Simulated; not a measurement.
# Dielectric response of Li2Se (111) films

How well do thin antifluorite Li2Se (111) films screen a perpendicular field?

Method: plane-wave DFT, PBE, built-in PAW, in the first sound run; inputs show where later runs differ.

### Step 1. The structure

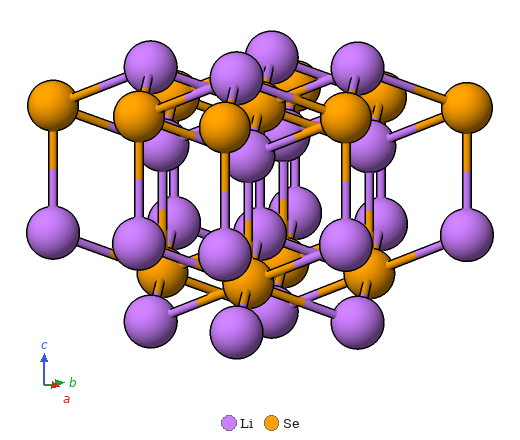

Start, viewed from the side, with the c axis up; lithium purple, selenium orange. 2×2×1 cells are drawn. Some periodic images of atoms are drawn too.

The cell holds 6 atoms: 4 Li and 2 Se. Cell: a = 4.243 Å, b = 4.243 Å, c = 23.196 Å, α = 90.0°, β = 90.0°, γ = 120.0°. It derives from Li2Se (antifluorite Li2Se). Vacuum lies along c.

### Step 2. Relaxation, 6 atoms, units 2

The structure is relaxed first, because levels and dipoles at a surface follow the positions of the outer atoms.

input.yaml reads:

```yaml
crystal:
  lattice:
    - [4.24264069, 0.0, 0.0]
    - [-2.12132034, 3.67423461, 0.0]
    - [0.0, 0.0, 23.1961524227]
  atoms:
    - { symbol: Li, position: [0.66666667, 0.33333333, 0.3879953811] }
    - { symbol: Se, position: [0.33333333, 0.66666667, 0.4253302541] }
    - { symbol: Li, position: [0.0, 0.0, 0.462665127] }
    - { symbol: Li, position: [0.33333333, 0.66666667, 0.537334873] }
    - { symbol: Se, position: [0.0, 0.0, 0.5746697459] }
    - { symbol: Li, position: [0.66666667, 0.33333333, 0.6120046189] }
kpoints:
  mp_grid: { grid: [6, 6, 1] }
hamiltonian:
  xc: pbe
scf:
  occupations: { method: fixed }
  convergence: { dr2_threshold: 1.0e-09 }
efield:
  axis: 3
  dipole_correction: true
  ramp_position: 0.97
  ramp_width: 0.06
relax:
  f_tol: 0.003
  max_steps: 100
output:
  eigenvalues: true
  write_potential: true
  write_density: true
  volumetric_format: npy
```

Started as:

```sh
$ dft run input.yaml --threads 4 --pin off --max-ram 12288MiB --backend cpu --events-out ev --progress --plain --runs-dir out
```

Numbers of over 12 decimals in the logs are rounded to 6 here.

What it wrote:

```text
Engine: dft, aarch64-unknown-linux-gnu
Pseudopotentials: kind: paw
Pseudopotential: Li, paw, valence charge 3, recommended cutoff 420 eV (normal), Li.paw
Pseudopotential: Se, paw, valence charge 16, recommended cutoff 420 eV (normal), Se.paw
Functional definition: PBE
  parameter kappa = 0.804
  parameter beta = 0.066725
  exchange = pbe_x(kappa = kappa, mu = beta*pi^2/3)
  correlation = pbe_c(beta = beta)
Crystal: 6 atoms, lattice volume = 361.592 Å³
Basis set: ecut = 420 eV, 7043 PW (Γ), exchange–correlation on 60×60×320 points (8 copies of the dense FFT grid, shifted against one another)
Bands: 28, of which v1, the nominal top of the filled ones, is band 22 counted from 1 (21 counted from 0)
Symmetry: 6 space group operations
k-points: 7 of 36 (time reversal used)
Non-local potential: Li, projectors of the file, l = 0: 3, l = 1: 2, l = 2: 1
Non-local potential: Se, projectors of the file, l = 0: 2, l = 1: 2, l = 2: 3, l = 3: 1
PAW form: soft (Blöchl's): semilocal exchange-correlation on the pseudo side does not see the compensation charge
PAW one-centre angular grid: Li, 110 points (default); XC on 64 Gauss nodes
PAW one-centre angular grid: Se, 590 points (default); XC on 64 Gauss nodes
Initial density: superposition of atomic densities (neutral atoms: chi_scale 0, normalization atom), corrected by the library's trained network
Initial wavefunctions: pseudopotential atomic-orbital guess
Functional: x = pbe(κ = 0.804, μ = 0.219515), c = pbe(β = 0.066725)
SCF iter   1: F=—  HF=-11763.893647 eV  |F-HF|=—  |Δ(HF+E_count)|=         —  Δρ=6.73e-4  dr2=1.48e-3  ethr=1.77e-3  p=-0.000 e·Å  D=-9.02e-15 V/Å  ΔV_dip=0.00 eV  dr2_dipole=3.02e-9  V_vac-E_F(+/−)=4.00/4.00 eV  ⟨swp⟩=4.9  Hψ=761  notcnv=0  defer=23
efield: sawtooth ramp at fractional position 0.9700 (set: `efield.ramp_position`, or a place that a band, a saddle search or an elastic batch's reference lends), width 0.0600; the density the first Hamiltonian is built on has a dipole p = -0.000 e·Å; the dipole correction subtracts the counter field D = -9.02e-15 V/Å, which shifts the + side's vacuum level by +0.00 eV against the − side's; the planar-averaged density in the ramp window peaks in size at 4.9e-6 e/Å³
preconditioner: auto → Resta (q_TF=auto, 1.921 Å⁻¹)  ε∞=1.8  [insulator: Δε(μ)=2.736 eV  Ē_g=8.509 eV  n_scr=56 (ndim 8)  ℏωp=7.8 eV  f_vac=0.661  ε∞_Penn≈1.8  vacuum switching on, ρ_ref=5.3e-3 e/Å³]
SCF iter   2: F=—  HF=-11763.895371 eV  |F-HF|=—  |Δ(HF+E_count)|=   1.72e-3  Δρ=3.43e-4  dr2=4.01e-4  ethr=3.37e-6  p=-0.000 e·Å  D=-1.55e-5 V/Å  ΔV_dip=0.00 eV  dr2_dipole=3.76e-9  V_vac-E_F(+/−)=4.01/4.01 eV  ⟨swp⟩=3.4  Hψ=361  notcnv=0  defer=27
density mixer auto → msr1: gapped (density of states about μ 0.01 of a free-electron gas's, 56 screened modes)
SCF iter   3: F=—  HF=-11763.896460 eV  |F-HF|=—  |Δ(HF+E_count)|=   1.09e-3  Δρ=5.00e-5  dr2=2.81e-5  ethr=9.12e-7  p=0.000 e·Å  D=4.22e-5 V/Å  ΔV_dip=-0.00 eV  dr2_dipole=3.34e-8  V_vac-E_F(+/−)=4.01/4.01 eV  ⟨swp⟩=3.7  Hψ=284  notcnv=0  defer=27
SCF iter   4: F=—  HF=-11763.896453 eV  |F-HF|=—  |Δ(HF+E_count)|=   7.20e-6  Δρ=1.91e-5  dr2=2.62e-6  ethr=6.40e-8  p=-0.000 e·Å  D=-1.20e-5 V/Å  ΔV_dip=0.00 eV  dr2_dipole=4.15e-9  V_vac-E_F(+/−)=4.02/4.02 eV  ⟨swp⟩=2.0  Hψ=350  notcnv=0  defer=27
SCF iter   5: F=—  HF=-11763.896383 eV  |F-HF|=—  |Δ(HF+E_count)|=   6.97e-5  Δρ=4.67e-6  dr2=1.32e-7  ethr=5.96e-9  p=0.000 e·Å  D=1.12e-5 V/Å  ΔV_dip=-0.00 eV  dr2_dipole=3.35e-9  V_vac-E_F(+/−)=4.02/4.02 eV  ⟨swp⟩=2.0  Hψ=252  notcnv=0  defer=26
SCF iter   6: F=—  HF=-11763.896383 eV  |F-HF|=—  |Δ(HF+E_count)|=   3.71e-8  Δρ=1.74e-6  dr2=1.60e-8  ethr=3.00e-10  p=-0.000 e·Å  D=-5.35e-6 V/Å  ΔV_dip=0.00 eV  dr2_dipole=5.79e-10  V_vac-E_F(+/−)=4.02/4.02 eV  ⟨swp⟩=2.0  Hψ=340  notcnv=0  defer=26
SCF iter   7: F=—  HF=-11763.896383 eV  |F-HF|=—  |Δ(HF+E_count)|=   1.20e-7  Δρ=5.30e-7  dr2=1.52e-9  ethr=3.64e-11  p=0.000 e·Å  D=3.22e-6 V/Å  ΔV_dip=-0.00 eV  dr2_dipole=2.50e-10  V_vac-E_F(+/−)=4.02/4.02 eV  ⟨swp⟩=2.0  Hψ=236  notcnv=0  defer=26
iter 8 did not close the SCF: its close was put off until two iterations running show no level that it waits for move by more than its bar (scf_convergence_deferred on its scf_iter line)
SCF iter   8: F=-11763.896383 eV  HF=-11763.896383 eV  |F-HF|=7.42e-10  |Δ(HF+E_count)|=   1.26e-8  Δρ=2.16e-7  dr2=9.24e-10  ethr=2.27e-12  p=-0.000 e·Å  D=-3.48e-6 V/Å  ΔV_dip=0.00 eV  dr2_dipole=2.88e-10  V_vac-E_F(+/−)=4.02/4.02 eV  ⟨swp⟩=17.7  Hψ=1468  notcnv=0
iter 9 did not close the SCF: its close was put off until two iterations running show no level that it waits for move by more than its bar (scf_convergence_deferred on its scf_iter line)
SCF iter   9: F=-11763.896383 eV  HF=-11763.896383 eV  |F-HF|=3.31e-10  |Δ(HF+E_count)|=  2.29e-10  Δρ=6.11e-8  dr2=1.95e-11  ethr=2.10e-12  p=0.000 e·Å  D=2.16e-7 V/Å  ΔV_dip=-0.00 eV  dr2_dipole=9.68e-13  V_vac-E_F(+/−)=4.02/4.02 eV  ⟨swp⟩=5.1  Hψ=995  notcnv=0
SCF iter  10: F=-11763.896383 eV  HF=-11763.896383 eV  |F-HF|=1.24e-10  |Δ(HF+E_count)|=  2.26e-10  Δρ=1.86e-8  dr2=1.46e-12  ethr=1.00e-12  p=-0.000 e·Å  D=-3.90e-9 V/Å  ΔV_dip=0.00 eV  dr2_dipole=6.81e-16  V_vac-E_F(+/−)=4.02/4.02 eV  ⟨swp⟩=4.9  Hψ=935  notcnv=0
SCF 1 converged in 10 iterations: F = -11763.896383 eV  dr2 = 1.46e-12
  greatest PAW one-centre occupation: 1.000 electrons in one spin orbital (limit 2), on the Se atom at site 1 (counted from 0), in its partial waves of l = 2
relax step   1: F+E_penalty+E_count = -11763.89638304 eV  Δ(F+E_penalty+E_count) = +0.000e0 eV  max|allowed force component| = 3.968e-1 eV/Å  Δτ_max = 0.0000 Å  (10 SCF iters, accepted)
Initial density: handed on by an earlier stage of this run
Initial wavefunctions: those handed on with the density
iter 1 solved again at ethr=1.13e-4 eV; its pass at ethr=3.10e-3 eV (dr2=4.96e-2 eV) is discarded
SCF iter   1: F=—  HF=-11763.966211 eV  |F-HF|=—  |Δ(HF+E_count)|=         —  Δρ=1.46e-3  dr2=4.68e-2  ethr=1.13e-4  p=-0.000 e·Å  D=-3.90e-9 V/Å  ΔV_dip=0.00 eV  dr2_dipole=8.14e-14  V_vac-E_F(+/−)=4.22/4.22 eV  ⟨swp⟩=1.7  Hψ=736  notcnv=0  defer=21
[...]
SCF iter   7: F=-11763.977039 eV  HF=-11763.977039 eV  |F-HF|=2.75e-9  |Δ(HF+E_count)|=   3.99e-8  Δρ=5.03e-7  dr2=8.44e-10  ethr=2.27e-12  p=-0.000 e·Å  D=-1.90e-7 V/Å  ΔV_dip=0.00 eV  dr2_dipole=7.67e-13  V_vac-E_F(+/−)=4.73/4.73 eV  ⟨swp⟩=16.1  Hψ=1297  notcnv=0  κ⁻¹=2.2e-8(r=6)
iter 8 did not close the SCF: its close was put off until two iterations running show no level that it waits for move by more than its bar (scf_convergence_deferred on its scf_iter line)
SCF iter   8: F=-11763.977039 eV  HF=-11763.977039 eV  |F-HF|=1.36e-9  |Δ(HF+E_count)|=   1.70e-9  Δρ=1.80e-7  dr2=1.72e-10  ethr=1.92e-12  p=0.000 e·Å  D=1.50e-7 V/Å  ΔV_dip=-0.00 eV  dr2_dipole=5.59e-13  V_vac-E_F(+/−)=4.73/4.73 eV  ⟨swp⟩=5.9  Hψ=1033  notcnv=0  κ⁻¹=4.0e-9(r=7)
SCF iter   9: F=-11763.977039 eV  HF=-11763.977039 eV  |F-HF|=6.37e-11  |Δ(HF+E_count)|=   1.38e-9  Δρ=2.95e-8  dr2=7.35e-12  ethr=1.00e-12  p=-0.000 e·Å  D=-1.20e-7 V/Å  ΔV_dip=0.00 eV  dr2_dipole=2.66e-13  V_vac-E_F(+/−)=4.73/4.73 eV  ⟨swp⟩=5.6  Hψ=1001  notcnv=0
SCF 3 converged in 9 iterations: F = -11763.977039 eV  dr2 = 7.35e-12
relax step   3: F+E_penalty+E_count = -11763.97703897 eV  Δ(F+E_penalty+E_count) = -6.008e-3 eV  max|allowed force component| = 2.764e-2 eV/Å  Δτ_max = 0.0394 Å  (9 SCF iters, accepted)
[...]
relax step   4: F+E_penalty+E_count = -11763.97737969 eV  Δ(F+E_penalty+E_count) = -3.407e-4 eV  max|allowed force component| = 3.045e-3 eV/Å  Δτ_max = 0.0098 Å  (8 SCF iters, accepted)
SCF iter   1: F=—  HF=-11763.977456 eV  |F-HF|=—  |Δ(HF+E_count)|=         —  Δρ=1.92e-5  dr2=3.89e-6  ethr=2.90e-8  p=0.000 e·Å  D=6.73e-8 V/Å  ΔV_dip=-0.00 eV  dr2_dipole=1.01e-13  V_vac-E_F(+/−)=4.71/4.71 eV  ⟨swp⟩=2.9  Hψ=418  notcnv=0  defer=26
efield: sawtooth ramp at fractional position 0.9700 (set: `efield.ramp_position`, or a place that a band, a saddle search or an elastic batch's reference lends), width 0.0600; the density the first Hamiltonian is built on has a dipole p = 0.000 e·Å; the dipole correction subtracts the counter field D = 6.73e-8 V/Å, which shifts the + side's vacuum level by -0.00 eV against the − side's; the planar-averaged density in the ramp window peaks in size at 8.3e-6 e/Å³
preconditioner: auto → Resta (q_TF=auto, 1.921 Å⁻¹)  ε∞=1.8  [insulator: Δε(μ)=3.229 eV  Ē_g=8.939 eV  n_scr=56 (ndim 8)  ℏωp=7.8 eV  f_vac=0.667  ε∞_Penn≈1.8  vacuum switching on, ρ_ref=5.8e-3 e/Å³]
SCF iter   2: F=—  HF=-11763.977386 eV  |F-HF|=—  |Δ(HF+E_count)|=   6.98e-5  Δρ=8.97e-6  dr2=6.18e-7  ethr=8.85e-9  p=-0.000 e·Å  D=-2.55e-8 V/Å  ΔV_dip=0.00 eV  dr2_dipole=1.58e-14  V_vac-E_F(+/−)=4.71/4.71 eV  ⟨swp⟩=2.0  Hψ=292  notcnv=0  defer=11  κ⁻¹=1.0e0(r=1)
density mixer auto → broyden: gapped, where msr1 would fit the directions that read negative (density of states about μ 0.01 of a free-electron gas's, 56 screened modes)
SCF iter   3: F=—  HF=-11763.977386 eV  |F-HF|=—  |Δ(HF+E_count)|=   6.56e-8  Δρ=5.28e-6  dr2=1.98e-7  ethr=1.41e-9  p=0.000 e·Å  D=1.14e-8 V/Å  ΔV_dip=-0.00 eV  dr2_dipole=1.60e-14  V_vac-E_F(+/−)=4.71/4.71 eV  ⟨swp⟩=2.0  Hψ=215  notcnv=0  defer=11  κ⁻¹=4.3e-2(r=2)
SCF iter   4: F=—  HF=-11763.977387 eV  |F-HF|=—  |Δ(HF+E_count)|=   9.10e-8  Δρ=8.52e-7  dr2=2.06e-9  ethr=4.50e-10  p=-0.000 e·Å  D=-5.46e-8 V/Å  ΔV_dip=0.00 eV  dr2_dipole=7.16e-14  V_vac-E_F(+/−)=4.71/4.71 eV  ⟨swp⟩=2.0  Hψ=222  notcnv=0  defer=11  κ⁻¹=3.6e-4(r=3)
iter 5 did not close the SCF: its close was put off until two iterations running show no level that it waits for move by more than its bar (scf_convergence_deferred on its scf_iter line)
SCF iter   5: F=-11763.977387 eV  HF=-11763.977387 eV  |F-HF|=2.05e-9  |Δ(HF+E_count)|=   4.82e-8  Δρ=2.22e-7  dr2=1.39e-10  ethr=2.27e-12  p=0.000 e·Å  D=8.01e-8 V/Å  ΔV_dip=-0.00 eV  dr2_dipole=1.48e-13  V_vac-E_F(+/−)=4.71/4.71 eV  ⟨swp⟩=11.3  Hψ=1127  notcnv=0  κ⁻¹=1.8e-5(r=4)
iter 6 did not close the SCF: its close was put off until two iterations running show no level that it waits for move by more than its bar (scf_convergence_deferred on its scf_iter line)
SCF iter   6: F=-11763.977387 eV  HF=-11763.977387 eV  |F-HF|=4.15e-10  |Δ(HF+E_count)|=   1.66e-9  Δρ=4.13e-8  dr2=1.50e-11  ethr=1.00e-12  p=-0.000 e·Å  D=-1.02e-7 V/Å  ΔV_dip=0.00 eV  dr2_dipole=2.63e-13  V_vac-E_F(+/−)=4.71/4.71 eV  ⟨swp⟩=5.9  Hψ=903  notcnv=0  κ⁻¹=6.0e-6(r=5)
SCF iter   7: F=-11763.977387 eV  HF=-11763.977387 eV  |F-HF|=5.55e-10  |Δ(HF+E_count)|=  6.55e-11  Δρ=1.79e-8  dr2=1.39e-12  ethr=1.00e-12  p=0.000 e·Å  D=3.44e-8 V/Å  ΔV_dip=-0.00 eV  dr2_dipole=2.07e-14  V_vac-E_F(+/−)=4.71/4.71 eV  ⟨swp⟩=4.0  Hψ=768  notcnv=0
SCF 5 converged in 7 iterations: F = -11763.977387 eV  dr2 = 1.39e-12
relax step   5: F+E_penalty+E_count = -11763.97738664 eV  Δ(F+E_penalty+E_count) = -6.949e-6 eV  max|allowed force component| = 4.429e-4 eV/Å  Δτ_max = 0.0021 Å  (7 SCF iters, accepted)
SCF converged after 7 iterations
Stability not checked: this state was not tested for a lower state beside it, because the mixer in use, unlike msr1, does not test its closes by its own steps (another_mixer; see scf.mixing.algorithm and scf.lower_state_search)
Free energy (F): -11763.977387 eV
Harris-Foulkes:  -11763.977387 eV  (|F-HF|=5.55e-10)
Internal energy: -11763.977387 eV  (E = F + TS)
E sigma→0 (E₀):  -11763.977387 eV
Fermi energy:    -2.306020 eV
Dipole field:    D = -0.000000 V/Å  (p = -0.000000 e·Å, saw-weighted, corrected)
Work function:   Φ+ = 4.7118 eV   Φ− = 4.7118 eV
Levels:          The Fermi level and band energies are counted from a zero that moves with the ramp; work functions are not
--- Per-component energies (eV) ---
  E_band       = -1424.028988
  E_kinetic    = 327.164770
  E_local      = -29059.980628  (includes V_loc(G=0)·N_el)
  E_nonlocal   = -1325.635284
  E_hartree    = 14250.209518
  E_xc         = -253.459046
  E_vxc        = -254.448749  (∫ρ·V_xc dr)
  E_paw        = -3906.077873  (= ΣΔE_a)
  E_vpaw       = 388.452890  (= ΣTr[D̂ρ^β])
  E_aug_tail   = -0.000996  (compensation charges beyond the density's cutoff)
  E_efield     = 0.000000  (sawtooth field / dipole correction)
  E_vefield    = 0.000000  (∫n·V_field dr)
  E_ewald      = 8203.802154
  E_smearing   = -0.000000  (= −TS)
  E_closure    = -0.000000  (closes the sum)
  Σ components = -11763.977387   (vs F -11763.977387, Δ=0.00e0)
--- Forces (eV/Å), atoms counted from 1 ---
  atom   1  Li     0.00000000     0.00000000     0.00037846
  atom   2  Se     0.00000000    -0.00000000    -0.00001087
  atom   3  Li     0.00000000     0.00000000     0.00044280
  atom   4  Li     0.00000000     0.00000000    -0.00044291
  atom   5  Se    -0.00000000     0.00000000     0.00001127
  atom   6  Li    -0.00000000     0.00000000    -0.00037857
  max |Σ_I F_I| component: 1.91e-7 eV/Å
--- Band table (eV; the first three rows and the last of 7) ---
  k-point 0: bands = [... 18 lower, -2.5458, -2.5458, -2.3060, -2.3060, 0.9224, 1.6071, 2.2796, 2.7596, ... 2 higher]
  k-point 1: bands = [... 18 lower, -2.9834, -2.8179, -2.7226, -2.4872, 1.3938, 1.7824, 2.6204, 2.9318, ... 2 higher]
  k-point 2: bands = [... 18 lower, -3.5803, -3.2389, -2.8250, -2.6854, 1.6789, 2.2575, 2.5525, 3.2234, ... 2 higher]
  k-point 6: bands = [... 18 lower, -4.2309, -3.7274, -2.9648, -2.9648, 2.1862, 3.5229, 3.5229, 3.5331, ... 2 higher]
--- Relaxed structure (5 steps of the walk, 5 accepted, 0 SCFs on fresh bases) ---
  F+E_penalty+E_count = -11763.97738664 eV   max|allowed force component| = 4.429e-4 eV/Å
  atoms:
    - { symbol: Li, position: [0.666667, 0.333333, 0.396346] }
    - { symbol: Se, position: [0.333333, 0.666667, 0.423740] }
    - { symbol: Li, position: [3.2628301302180946e-19, 3.26283012321581e-19, 0.464278] }
    - { symbol: Li, position: [0.333333, 0.666667, 0.535722] }
    - { symbol: Se, position: [3.218478593423034e-19, 3.2184785865136476e-19, 0.576260] }
    - { symbol: Li, position: [0.666667, 0.333333, 0.603654] }
```

It took 13 s on 4 threads of Arm Neoverse V1, shared host; peak memory 0.64 GiB.

The steps of the relaxation:

```tsv
step	energy less that of the first step (eV)	largest force component (eV/Å)
1	0.0000	0.3968
2	-0.0746	0.1555
3	-0.0807	0.0276
4	-0.0810	0.0030
5	-0.0810	0.0004
```

Forces are held to the 6 operations that the run works with; a distortion that breaks them can't arise in this run.

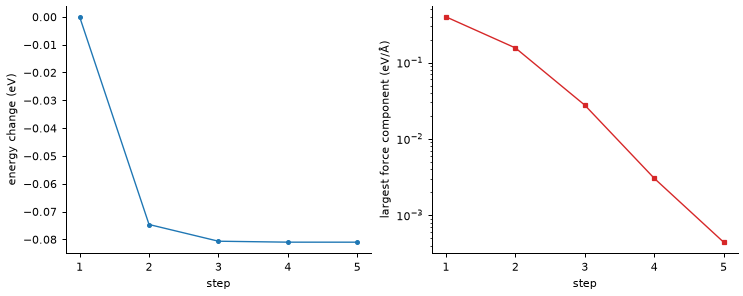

Energy and largest force along the relaxation.

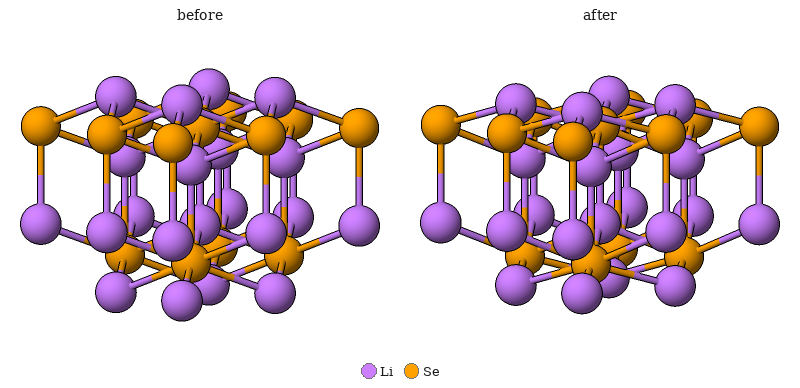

The structure before and after the relaxation, drawn at the same scale.

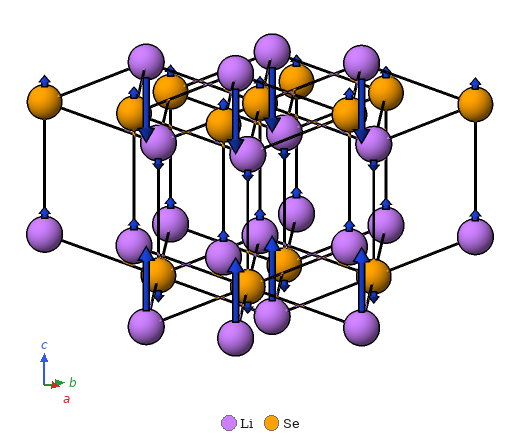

Displacements in the relaxation, exaggerated; the longest in the cell stands for 0.19 Å. 2×2×1 cells are drawn. Some periodic images of atoms are drawn too.

The atoms that moved most (Å):

```tsv
atom	dx	dy	dz	length
Li1	0.000	0.000	0.194	0.194
Li6	0.000	0.000	-0.194	0.194
Li4	0.000	0.000	-0.037	0.037
Li3	0.000	0.000	0.037	0.037
Se2	0.000	0.000	-0.037	0.037
Se5	0.000	0.000	0.037	0.037
```

The relaxed structure:

```xyz
6
Lattice="4.2426 0.0000 0.0000 -2.1213 3.6742 0.0000 0.0000 0.0000 23.1962" Properties=species:S:1:pos:R:3
Li    2.1213    1.2247    9.1937
Se    0.0000    2.4495    9.8291
Li    0.0000    0.0000   10.7695
Li    0.0000    2.4495   12.4267
Se    0.0000    0.0000   13.3670
Li    2.1213    1.2247   14.0025
```

Numbers from this step:

* gap on the k-mesh: 3.228 eV
* dipole along the normal: -2.19e-7 e·Å
* ionisation energy, upper face: 4.712 eV
* electron affinity, upper face: 1.483 eV

Running mean over 3.464 Å of the planar mean; the ramp of the sawtooth is left out. The electron's electrostatic potential energy less the highest filled level by z:

```tsv
z (Å)	electron's electrostatic potential energy less the highest filled level (eV)
3	4.71
4	4.71
5	4.71
6	4.69
7	4.40
8	2.57
9	0.709
10	-0.0585
11	-0.197
12	-0.147
13	-0.121
14	0.447
15	2.19
16	4.18
17	4.67
18	4.71
19	4.71
20	4.71
```

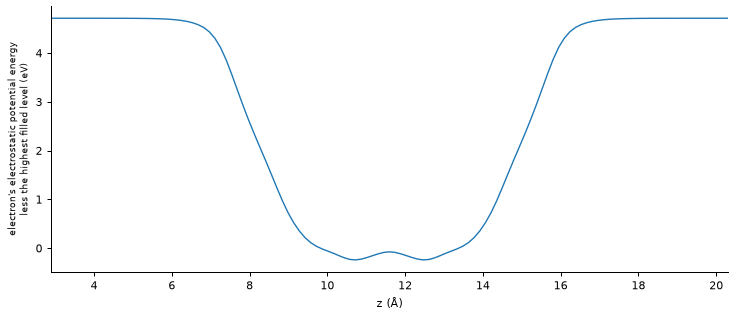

Electron's electrostatic potential energy less the highest filled level, plotted against z.

The relaxation took 5 steps and lowered the energy by 0.081 eV; the largest force on the free atoms ends at 4.4e-4 eV/Å.

The gap is 3.23 eV, with the valence edge 4.71 eV and the conduction edge 1.48 eV under the upper vacuum level.

(Continued in part 2 of 4.)

[Logs are printed without paths, hosts, clocks, repeated set-up lines and the standing remarks that a program may print on its own settings, such as how far it seeks lower states.]

[Hosts, paths, dates, database ids (printed as entryN), source tags and the programs' standing remarks are cut or masked in the printed files.]

[Maps of the electrostatic potential energy from the program leave out the sawtooth potential of an applied field or a dipole correction, so their vacuum need not be flat; planar profiles and work functions include it.]
